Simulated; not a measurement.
# ClF2HfI (SMILES [F][Hf]([F])([Cl])[I]): what the fields show

```xyz
5

F     0.2247   -0.5263    1.8741
Hf    0.0675   -0.1343    0.0387
F     1.4721   -1.0030   -0.8665
Cl   -1.9684   -0.9442   -0.7470
I     0.2539    2.5343   -0.3406
```

Geometry: PBE0-D4/def2-TZVP; core potentials replace the inner electrons of Hf and I.

Theory: RKS PBE0-D4/def2-TZVPP.

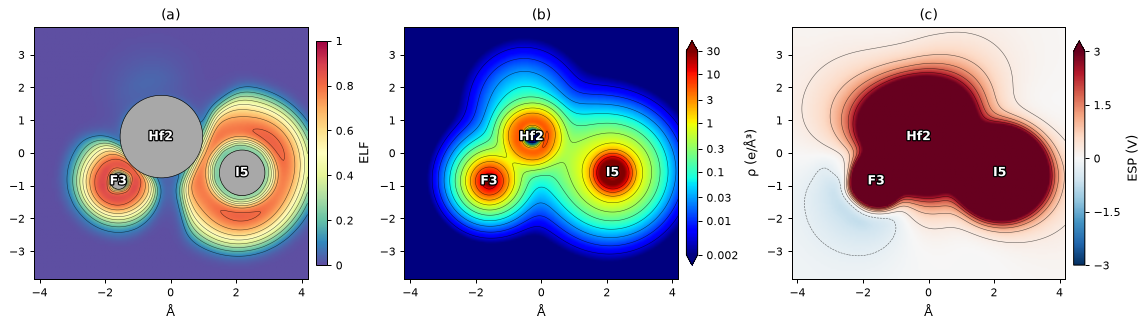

Figure 1. (a) electron localisation function; (b) electron density; (c) molecular electrostatic potential on the plane of atoms F3, Hf2 and I5. Grey discs cover the atomic cores in the ELF map.

**What does the map show?**

Atoms in the plane: Hf, F and I. Hf–F (1.88 Å): the density is about 0.99 e/Å³ at the midpoint; the ELF peaks at about 0.85 in the valence shell of F, 0.5 Å from its nucleus, and drops to about 0.25 between the two atoms. Hf–I (2.70 Å): ρ at the midpoint is about 0.49 e/Å³; the ELF peaks at about 0.75 in the valence shell of I, 1.2 Å from its nucleus, and is about 0.60 at the midpoint. In this plane, outside the dense part of the molecule, the potential is most negative (−0.7 V) near F3.

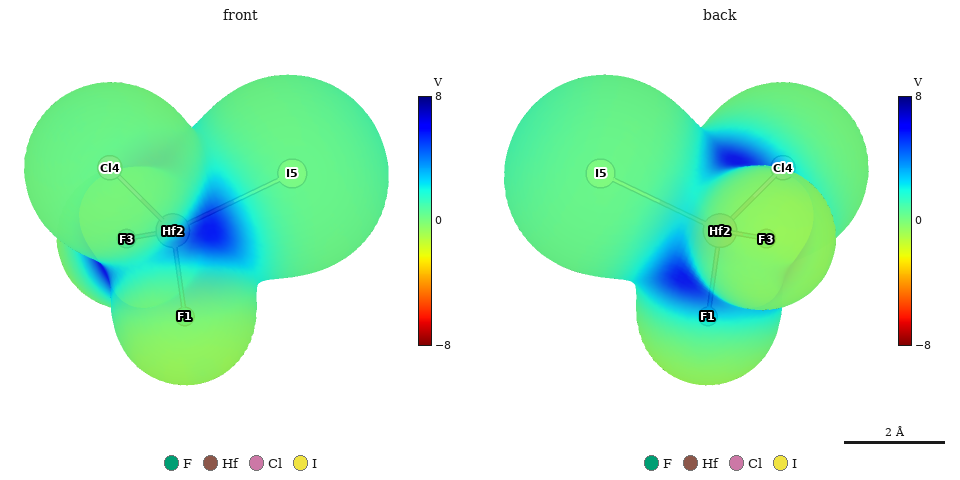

Figure 2. The molecular electrostatic potential painted on the density surface at 0.004 e/bohr³, seen from the front and from behind; red is negative and blue positive.

**Which sites attract a positive test charge, and which a negative one?**

A positive charge is drawn to the negative regions and a negative charge to the positive ones. The most negative region (about −0.7 V) lies over F1 and F3, the most positive (about +5.9 V) over Hf2. I5 shows a σ-hole: about +1.0 V at the tip opposite its bond, against about +0.3 V on its flanks.

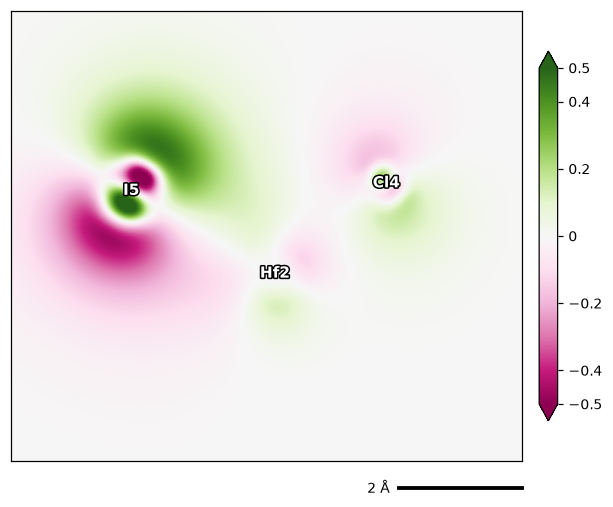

Figure 3. One frontier orbital on the plane of atoms Cl4, Hf2 and I5 (values in Å⁻³ᐟ²; the overall sign is arbitrary).

**Which orbital is it: HOMO or LUMO?**

The HOMO, at −8.40 eV. It lies mainly on I5 (about 85 %); largely a lone pair of I5.

A run of the PBE0-D4/def2-TZVPP single point behind this (5 atoms in its input) needed 2.7 s on 4 threads of AMD EPYC 7B13. Launch command: `dft run in.yaml --threads 4 --pin off --events-out ev --progress --plain --max-ram 10444MiB`. The host was shared, and the program was a development build.
